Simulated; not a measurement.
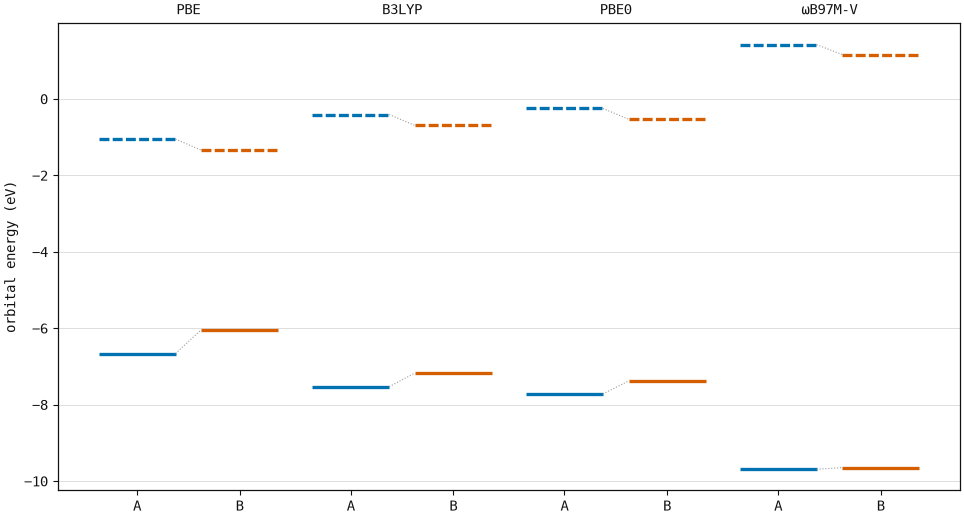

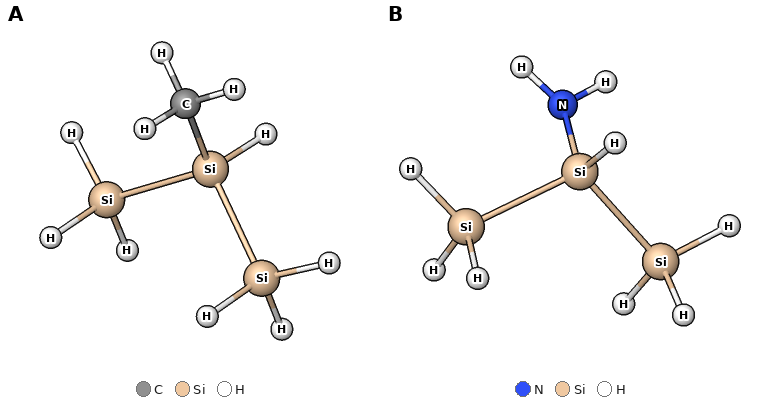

One change: A, CH₁₀Si₃ (SMILES C[SiH]([SiH3])[SiH3]), becomes B, Si₃NH₉ (SMILES N[SiH]([SiH3])[SiH3]). CH₃ on Si is replaced by NH₂. HOMO (solid) and LUMO (dashed) computed in def2-TZVPP at PBE0-D4/def2-TZVP geometries, both minima by their frequencies, gas phase. Empty levels above zero depend strongly on the basis.

What does the change do to HOMO and LUMO?

Answer. PBE: the HOMO rises by 0.62 eV, the LUMO falls by 0.29 eV, and the separation goes from 5.61 to 4.70 eV. B3LYP: the HOMO rises by 0.36 eV, the LUMO falls by 0.29 eV, and the separation goes from 7.12 to 6.48 eV. PBE0: the HOMO rises by 0.34 eV, the LUMO falls by 0.28 eV, and the separation goes from 7.47 to 6.85 eV. ωB97M-V: the HOMO rises by 0.04 eV, the LUMO falls by 0.26 eV, and the separation goes from 11.11 to 10.81 eV.

Do the functionals agree on the effect?

Answer. They agree on the direction for both levels; the HOMO shift lies between 0.04 and 0.62 eV and the LUMO shift between −0.29 and −0.26 eV, while the separations themselves differ by up to 6.1 eV between functionals.
